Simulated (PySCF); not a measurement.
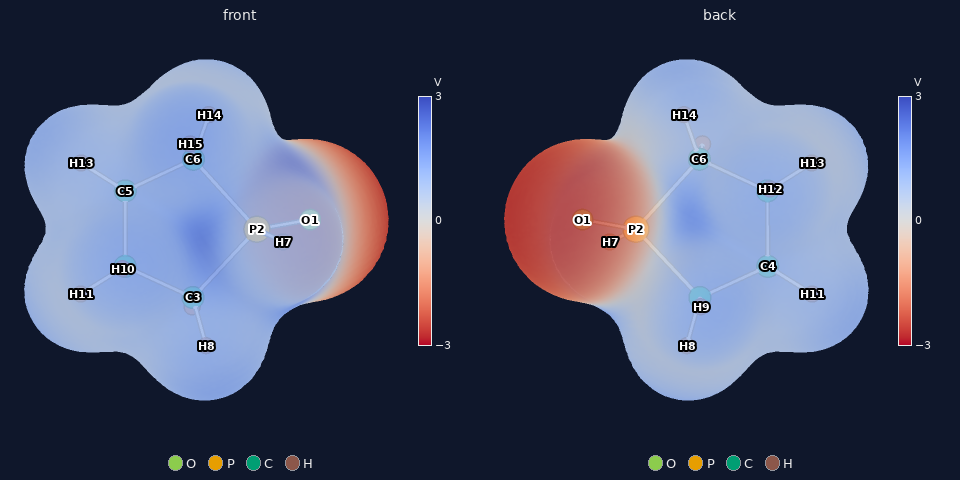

The picture shows: C4H9OP (SMILES O=[PH]1CCCC1). The electrostatic potential painted on the density surface at 0.004 e/bohr³, seen from the front and from behind; red is negative and blue positive.

Geometry: GFN2-xTB.

The calculation used PBE0/pcSseg-1, SCF density, gas phase, non-relativistic (PySCF).

```xyz
15

O     1.0852    2.5020   -0.1441
P     0.6919    1.2399    0.4854
C     1.3230   -0.3088   -0.2737
C     0.1485   -1.2758   -0.1826
C    -1.1069   -0.4639   -0.5005
C    -1.0884    0.7710    0.4019
H     1.0336    1.1562    1.8369
H     2.2238   -0.6792    0.2149
H     1.5669   -0.0714   -1.3130
H     0.0743   -1.6737    0.8315
H     0.2645   -2.1140   -0.8707
H    -1.0719   -0.1520   -1.5467
H    -2.0121   -1.0539   -0.3510
H    -1.6682    1.5991   -0.0061
H    -1.4685    0.5325    1.3959
```

Question: Which sites attract a positive test charge, and which a negative one?

Answer: A positive charge is drawn to the negative regions and a negative charge to the positive ones. The most negative region (about −2.6 V) lies over O1, the most positive (about +1.9 V) over P2 and C4. O1 is a likely acceptor of a hydrogen bond.

Question: How polar is the molecule by this calculation?

Answer: Its dipole moment is 4.31 D.

Cost: the PBE0/pcSseg-1 NMR shielding run behind this (15 atoms in its input) needed 37 s of wall time on one thread of Arm Neoverse N1, with a peak memory of 0.73 GiB. The host was shared with other jobs, which can slow a run.
